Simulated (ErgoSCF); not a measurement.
# NaOH (SMILES [OH][Na]): a first try and a second

Aim: the energy of NaOH at UHF/6-31G.

Program for the calculation: ErgoSCF 3.8.

11 further runs of the same task are left out: 6 that didn't finish, 5 set aside as unsound or not needed.

## 1. The structure to begin with

The species is NaOH (3 atoms), meant as a singlet with charge 0. As SMILES, `[OH][Na]`. Geometry: a GFN2-xTB relaxation, a rough one for these elements and not checked as a minimum.

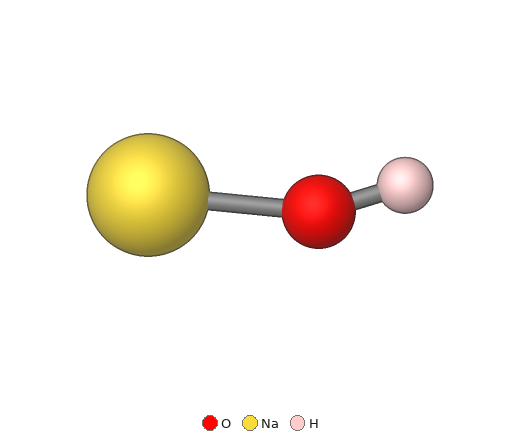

The structure, seen from a chosen angle (oxygen red, sodium yellow, hydrogen pink).

## 2. First attempt

input.ego

```
# single point, HNaO
set_nthreads("env")
molecule_inline
O  -0.48439350 -0.29831217 -0.30250736
Na 2.49039447 -0.00491329 1.36372086
H  -2.00600097 0.30322545 -1.06121350
EOF
scf.max_number_of_iterations = 75
tmpdir = "."
scf.use_diagonalization = 1
scf.force_unrestricted = 1
scf.starting_guess_disturbance = 0.1
multiplicity = 1
basis = "6-31G"
scf.output_mulliken_pop = 1
run "HF"
```

On the command line:

```bash
$ ergo < input.ego
```

Output:

```text
INMA ERGO version 3.8
INMA O (charge=8.0) -0.484393 -0.298312 -0.302507
INMA Na (charge=11.0) 2.490394 -0.004913 1.363721
INMA H (charge=1.0) -2.006001 0.303225 -1.061214
INMA  max_number_of_iterations := 75
INMA  use_diagonalization := 1
INMA  force_unrestricted := 1
INMA  starting_guess_disturbance := 0.1
ERMA Variable multiplicity not found.
```

Standard output:

```text
Inline main molecule with 3 atoms.
line 13: Unknown variable at 'multiplicity'
line 13: Aborted.
```

It took 0.04 s on 1 thread of Intel Xeon at 2.50GHz (Skylake/Cascade Lake), shared host.

## 3. Reading the log

The program refused the input.

The telling line is `line 13: Unknown variable at 'multiplicity'`. The fault: the input text is malformed or holds a word that the program doesn't know (`multiplicity`).

## 4. Second attempt

job.ego

```
set_nthreads("env")
molecule_inline
O     -0.48439350    -0.29831217    -0.30250736
Na     2.49039447    -0.00491329     1.36372086
H     -2.00600097     0.30322545    -1.06121350
EOF
scf.output_mulliken_pop = 1
basis = "6-31G"
scf.max_number_of_iterations = 150
scf.force_unrestricted = 1
tmpdir = "."
scf.use_diagonalization = 1
scf.starting_guess_disturbance = 0.1
run "HF"
```

On the command line:

```bash
$ ergo job.ego
```

Output:

```text
[...]
INSC SCF_general constructor, number of basis functions: 24
[...]
INSC Energy   1 =       -143.65731395626
[...]
INDE E_LUMO =          0.00408185560
[...]
INSC Energy  18 =       -237.25424762879  ( diff     -0.000000000050704 )
[...]
RESC CONVERGED after  18 iterations.
RESC FINAL ENERGY:       -237.25424762879
RESC FINAL <S2> =          0.00000000000
[...]
INSC SCF: dipole_moment_x [atomic units] =       1.99936839
INSC SCF: dipole_moment_y [atomic units] =       0.47987222
INSC SCF: dipole_moment_z [atomic units] =       1.15507121
[...]
```

Run time: 5.7 s. Hardware: 1 thread of Intel Xeon at 2.50GHz (Skylake/Cascade Lake), shared host; peak memory 0.27 GiB.

## 5. Outcome

At UHF/6-31G:

| quantity | value |
| --- | --- |
| total energy | -237.25425 Eh |
| dipole moment | 5.99 D |

What this shows: Mulliken charges run from -1.11 on O1 to +0.78 on Na2.
